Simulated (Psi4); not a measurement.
# CrO3 (SMILES [O]=[Cr](=[O])=[O]): a chain of runs

We compute a geometry optimisation (SVWN-RPA/cc-pVDZ), then the harmonic vibrations, then the vertical excitations (TDA-SVWN-RPA/cc-pVDZ) of CrO3. 

The results are computed with Psi4 1.11.

### 1 The structure to begin with

CrO3 has 4 atoms, charge 0, and is taken as a singlet. SMILES: `[O]=[Cr](=[O])=[O]`. Geometry: a GFN2-xTB relaxation, a rough one for these elements and not checked as a minimum. The run starts from this shape.

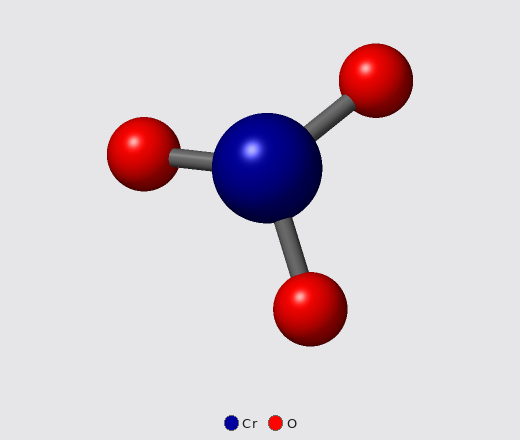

The structure, seen from a chosen angle (chromium blue, oxygen red).

### 2 A structure relaxation at SVWN-RPA/cc-pVDZ (density fitting) (run 1)

input.in reads:

```
memory 1600 MB

molecule molecule1 {
  0 1
  Cr
  O 1 r2
  O 1 r3 2 a3
  O 1 r4 3 a4 2 d4

  r2 = 1.558037
  r3 = 1.557928
  a3 = 111.99465
  r4 = 1.558044
  a4 = 111.98047
  d4 = -126.72683
}

set basis cc-pVDZ
set geom_maxiter 60

E, wfn = opt("svwn", return_wfn=True)
```

Run with:

```sh
$ psi4 -n 1 input.in input.out
```

input.out:

```text
[...]
  Running in c1 symmetry.
[...]
  Nuclear repulsion =  234.974330435014934
[...]
  Multiplicity = 1
[...]
  Nalpha       = 24
  Nbeta        = 24
[...]
    Number of basis functions: 85
[...]
   @DF-RKS iter   1: -1264.55060724584041    1.92241e+00   3.91520e-02 DIIS/ADIIS
[...]
   @DF-RKS iter   8: -1267.41167629351389   -3.95630e-11   6.80027e-09 DIIS
[...]
  @DF-RKS Final Energy: -1267.41167629351389
   => Energetics <=
    Nuclear Repulsion Energy =            233.2481937136028023
    One-Electron Energy =               -2209.6181654300999071
    Two-Electron Energy =                 780.3100349124256354
    DFT Exchange-Correlation Energy =     -71.3517394894424228
    Empirical Dispersion Energy =           0.0000000000000000
    VV10 Nonlocal Energy =                  0.0000000000000000
    Total Energy =                      -1267.4116762935138922
[...]
 Multipole Moments:
 ------------------------------------------------------------------------------------
     Multipole            Electronic (a.u.)      Nuclear  (a.u.)        Total (a.u.)
 ------------------------------------------------------------------------------------
 L = 1.  Multiply by 2.5417464519 to convert [e a0] to [Debye]
 Dipole X            :         -1.7800529            0.6784042           -1.1016488
 Dipole Y            :         -0.8587684            0.3275286           -0.5312399
 Dipole Z            :         -0.5725444            0.2180325           -0.3545119
 Magnitude           :                                                    1.2733909
[...]
  -Total Gradient:
     Atom            X                  Y                   Z
    ------   -----------------  -----------------  -----------------
       1       -0.000051280536    -0.000041542095     0.000037202444
       2       -0.000373724725    -0.000370734387    -0.000035396772
       3        0.000025366396    -0.000226275214    -0.000013905166
       4        0.000569412240    -0.000254491795     0.000199360379
[...]
    Final optimized geometry and variables:
    Molecular point group: c1
    Full point group: C1
    Geometry (in Angstrom), charge = 0, multiplicity = 1:
    CR
    O             1          r2
    O             1          r3      2          a3
    O             1          r4      3          a4      2          d4
    a3        =  112.5526546236
    a4        =  112.5376230934
    d4        = -128.5209680962
    r2        =    1.5686647736
    r3        =    1.5685830558
    r4        =    1.5686631358
[...]
```

On the terminal:

```text
Optimizer: Optimization complete!
```

It took 34 s on 1 thread of AMD EPYC 9R45 (Zen 5), shared host; peak memory 0.86 GiB.

The path in brief:

```tsv
step	energy from the first frame kept (eV)	largest force (eV/Å)
0	0.0000	0.6345
1	-0.0114	0.0492
2	-0.0114	0.0382
3	-0.0110	0.0332
4	-0.0115	0.0337
```

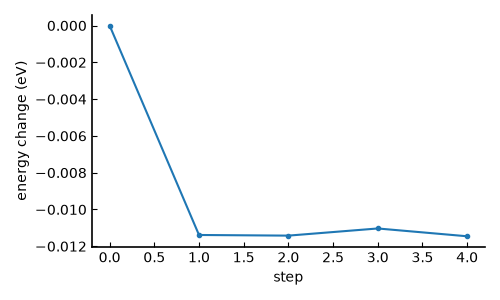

Energy along the run.

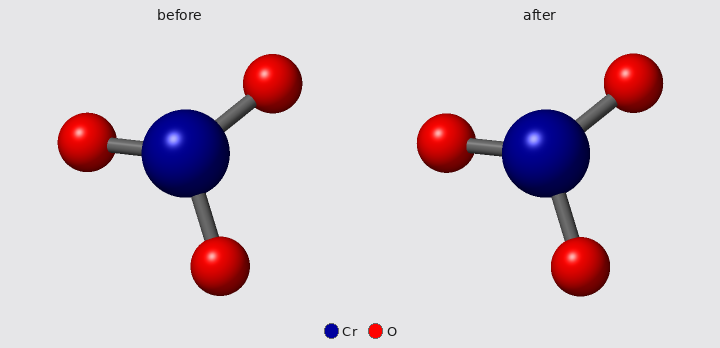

Before and after, at one scale.

After the run. Bond lengths: Cr1–O2 1.569 Å, Cr1–O3 1.569 Å, Cr1–O4 1.569 Å. Angles: O2–Cr1–O3 112.6°, O2–Cr1–O4 112.6°, O3–Cr1–O4 112.5°.

### 3 The harmonic vibrations at SVWN-RPA/cc-pVDZ (density fitting) (run 2)

calc.in reads:

```
memory 1.6 GB

molecule {
  0 1
  Cr
  O 1 R2
  O 1 R3 2 A3
  O 1 R4 3 A4 2 D4

  R2 = 1.568665
  R3 = 1.568582
  A3 = 112.55267
  R4 = 1.568663
  A4 = 112.53764
  D4 = -128.52098
  units angstrom
  symmetry c1
}

set {
  t 400.0
  rotational_symmetry_number 3
}

frequencies("svwn/cc-pVDZ")
```

Run with:

```sh
$ psi4 calc.in calc.out -n 1
```

calc.out:

```text
Psi4 1.11 release

gradient() will perform analytic gradient computation.

   => Loading Basis Set <=

    Name: CC-PVDZ
    Role: ORBITAL
    Keyword: BASIS

         ---------------------------------------------------------
                                   SCF
                              RKS Reference
                        1 Threads,   1525 MiB Core
         ---------------------------------------------------------

  ==> Geometry <==

    Molecular point group: c1
    Full point group: C1

    Geometry (in Angstrom), charge = 0, multiplicity = 1:

[... 141 lines left out ...]
                           Total Energy        Delta E     RMS |[F,P]|
[... 14 lines left out ...]
   @DF-RKS iter  13: -1266.40807571655205    2.69717e-01   2.31722e-02 ADIIS/DIIS
[... 13 lines left out ...]
  Energy and wave function converged.
[... 283 lines left out ...]
    Weights Tolerance      =       1.00E-15
[... 68 lines left out ...]
   @DF-RKS iter  12: -1266.67156213427188   -4.00896e-01   1.96959e-02 ADIIS/DIIS
[... 13 lines left out ...]
   @DF-RKS iter  26: -1267.41167629228858   -2.50111e-12   1.37554e-09 DIIS
[... 143 lines left out ...]
    Weights Tolerance      =       1.00E-15
[... 12 lines left out ...]
   => Auxiliary Basis Set <=

  Basis Set: (CC-PVDZ AUX)
    Blend: CC-PVDZ-JKFIT + DEF2-UNIVERSAL-JKFIT
    Number of shells: 130
    Number of basis functions: 474
    Number of Cartesian functions: 620
    Spherical Harmonics?: true
    Max angular momentum: 6

RuntimeError: Engine::lmax_exceeded -- angular momentum limit exceeded

Printing out the relevant lines from the Psithon --> Python processed input file:
      symmetry c1
    """)
    core.IO.set_default_namespace("")
    core.set_global_option("T", 400.0)
    core.set_global_option("ROTATIONAL_SYMMETRY_NUMBER", 3)
--> frequencies("svwn/cc-pVDZ")

!-----------------------------------------------------------!
!                                                           !
!  Engine::lmax_exceeded -- angular momentum limit exceeded !
!                                                           !
!-----------------------------------------------------------!

    Psi4 run time: 0:00:15.74
```

Wall time 17 s (1 thread of AMD EPYC 9R45 (Zen 5), shared host); peak memory 0.84 GiB.

The run ended with an error.

### 4 The vertical excitations at TDA-SVWN-RPA/cc-pVDZ (density fitting, save jk yes) (run 3)

calc.py reads:

```python
import psi4

psi4.set_memory(1600000000)
psi4.set_num_threads(1)
psi4.core.set_output_file('output.dat', False)

geom = psi4.geometry("""
Cr    -0.00072377     0.01035192     0.62624390
O      2.84372601    -0.04623215    -0.20637888
O     -1.39291146     2.47624987    -0.24987849
O     -1.46126852    -2.45254704    -0.14074680
units au
symmetry c1
""")

psi4.set_options(dict(basis='cc-pVDZ', save_jk=True))

from psi4.driver.procrouting.response.scf_response import tdscf_excitations
energy_value, wavefunction = psi4.energy("svwn", return_wfn=True)
states = tdscf_excitations(wavefunction, states=6, tda=True)
for k, s in enumerate(states, 1):
    print(f"root {k}: {s['EXCITATION ENERGY'] * 27.211386:.4f} eV  f = {s['OSCILLATOR STRENGTH (LEN)']:.4f}  {s['SYMMETRY']}")
print(f'total energy {energy_value:.8f} hartree = {energy_value * 27.211386:.5f} eV')
```

Run with:

```sh
$ python calc.py
```

output.dat:

```text
[...]
  Running in c1 symmetry.
[...]
  Nuclear repulsion =  233.248185019943662
[...]
  Multiplicity = 1
[...]
  Nalpha       = 24
  Nbeta        = 24
[...]
    Number of basis functions: 85
[...]
   @DF-RKS iter   1: -1264.39692204492599    2.04307e+00   4.01306e-02 ADIIS/DIIS
[...]
   @DF-RKS iter  23: -1267.41167629766323   -5.90603e-09   1.15700e-07 DIIS
[...]
    Orbital Energies [Eh]
    ---------------------
    Doubly Occupied:
       1A   -214.096757     2A    -24.382529     3A    -20.794798
       4A    -20.792982     5A    -20.792979     6A    -18.689809
       7A    -18.689773     8A    -18.689760     9A     -2.868657
      10A     -1.879039    11A     -1.879034    12A     -1.868661
      13A     -0.892880    14A     -0.873671    15A     -0.873626
      16A     -0.438163    17A     -0.438149    18A     -0.414178
      19A     -0.414161    20A     -0.410541    21A     -0.355909
      22A     -0.332459    23A     -0.332457    24A     -0.301037
[...]
  @DF-RKS Final Energy: -1267.41167629766323
   => Energetics <=
    Nuclear Repulsion Energy =            233.2481850199436622
    One-Electron Energy =               -2209.6179988133458210
    Two-Electron Energy =                 780.3098675477698407
    DFT Exchange-Correlation Energy =     -71.3517300520311579
    Empirical Dispersion Energy =           0.0000000000000000
    VV10 Nonlocal Energy =                  0.0000000000000000
    Total Energy =                      -1267.4116762976632344
[...]
 Multipole Moments:
 ------------------------------------------------------------------------------------
     Multipole            Electronic (a.u.)      Nuclear  (a.u.)        Total (a.u.)
 ------------------------------------------------------------------------------------
 L = 1.  Multiply by 2.5417464519 to convert [e a0] to [Debye]
 Dipole X            :          0.0063725           -0.0026231            0.0037494
 Dipole Y            :          0.0450892           -0.0169703            0.0281189
 Dipole Z            :          2.0571275           -0.7840599            1.2730676
 Magnitude           :                                                    1.2733836
[...]
                                    Excitation Energy         Total Energy        Oscillator Strength             Rotatory Strength
[...]
Excited State    1 (1 A):   0.05545 au   821.71 nm f = 0.0000
[...]
Excited State    3 (1 A):   0.09350 au   487.29 nm f = 0.0053
[...]
Excited State    4 (1 A):   0.11251 au   404.96 nm f = 0.0044
[...]
Excited State    5 (1 A):   0.11585 au   393.31 nm f = 0.0039
[...]
Excited State    6 (1 A):   0.11588 au   393.20 nm f = 0.0039
[...]
```

Standard output:

```text
root 1: 1.5089 eV  f = 0.0000  A
root 2: 2.5443 eV  f = 0.0053  A
root 3: 2.5444 eV  f = 0.0053  A
root 4: 3.0617 eV  f = 0.0044  A
root 5: 3.1524 eV  f = 0.0039  A
root 6: 3.1532 eV  f = 0.0039  A
total energy -1267.41167630 hartree = -34488.02834 eV
```

Wall time 12 s (1 thread of AMD EPYC 9R45 (Zen 5), shared host); peak memory 0.77 GiB.

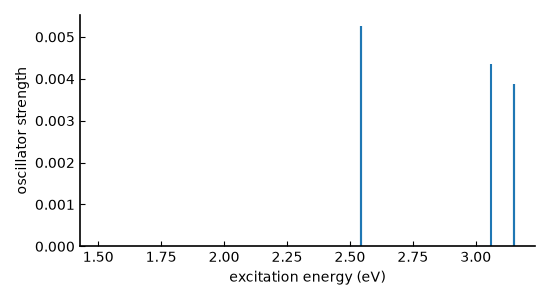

Vertical excitations as sticks.

The roots found:

```tsv
excited state	energy (eV)	strength	label
1	1.509	0.0000	A 1
2	2.544	0.0053	A 1
3	2.544	0.0053	A 1
4	3.062	0.0044	A 1
5	3.152	0.0039	A 1
6	3.153	0.0039	A 1
```

### 5 Summary of results

| quantity | value |
| --- | --- |
| run 1, SVWN-RPA/cc-pVDZ: total energy at the end | -1267.41168 Eh |
| run 1, SVWN-RPA/cc-pVDZ: dipole moment | 3.24 D |
| run 1, SVWN-RPA/cc-pVDZ: HOMO energy | -8.19 eV |
| run 1, SVWN-RPA/cc-pVDZ: LUMO energy | -6.75 eV |
| run 1, SVWN-RPA/cc-pVDZ: HOMO–LUMO gap | 1.44 eV |
| run 3, TDA-SVWN-RPA/cc-pVDZ: ground-state or mean-field energy | -1267.41168 Eh |
| run 3, TDA-SVWN-RPA/cc-pVDZ: dipole moment (SVWN-RPA Kohn–Sham density) | 3.24 D |
| run 3, TDA-SVWN-RPA/cc-pVDZ: HOMO energy (SVWN-RPA Kohn–Sham orbitals) | -8.19 eV |
| run 3, TDA-SVWN-RPA/cc-pVDZ: LUMO energy (SVWN-RPA Kohn–Sham orbitals) | -6.75 eV |
| run 3, TDA-SVWN-RPA/cc-pVDZ: HOMO–LUMO gap (SVWN-RPA Kohn–Sham orbitals) | 1.44 eV |
| run 3, TDA-SVWN-RPA/cc-pVDZ: lowest excitation energy | 1.51 eV |
| run 2, SVWN-RPA/cc-pVDZ | no result (crashed) |

In words: The optimisation (run 1, SVWN-RPA/cc-pVDZ) took 5 steps and changed the energy by -0.011 eV. 1 of the 3 runs did not end normally.
